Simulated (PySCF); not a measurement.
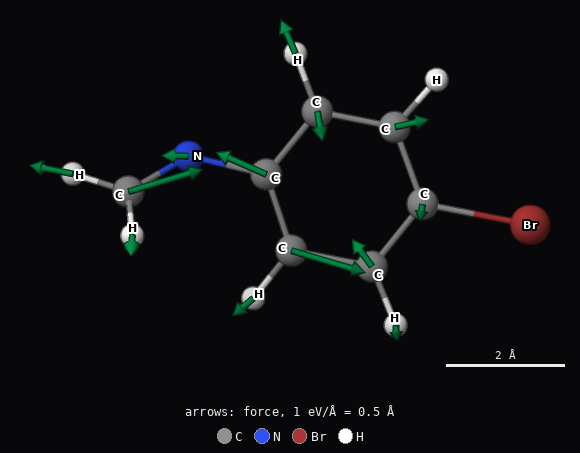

Starting geometry of C₇H₆BrN with the computed forces as green arrows. The picture is a ball-and-stick view, seen face on.

The start comes from GFN2-xTB. Its atoms were then displaced at random by about 0.01 Å.

Method: PBE0-D3(BJ)/def2-SVP geometry optimisation, gas phase (PySCF 2.14.0, density-fitted response routines). 

Q: Is this structure relaxed? If not, where do the atoms go?

A: It isn't relaxed: the largest force vector, on C atoms, is 2.68 eV/Å. The final displacements have little in common with the starting forces (cosine between the two patterns 0.24). After 7 geometry steps the energy has fallen by 4.70 kcal/mol. The largest move after the best rigid fit is that of an H atom, 0.18 Å. Largest moves by element: H 0.18 Å, Br 0.09 Å, N 0.08 Å, C 0.07 Å. Some distances before and after: C–H 1.057 → 1.099 Å, C–C 1.369 → 1.403 Å, C–H 1.081 → 1.107 Å, C–C 1.418 → 1.392 Å. Bond angles that change, for instance: C–N–C 125.0° → 120.4°, C–C–C 122.2° → 118.9°, H–C–H 119.9° → 117.2°.

The PBE0-D3(BJ)/def2-SVP geometry optimisation behind this (15 atoms in its input) took 89 s on one thread of Intel Xeon 6975P-C, with a peak memory of 0.76 GiB. The host was shared with other jobs, which can slow a run.
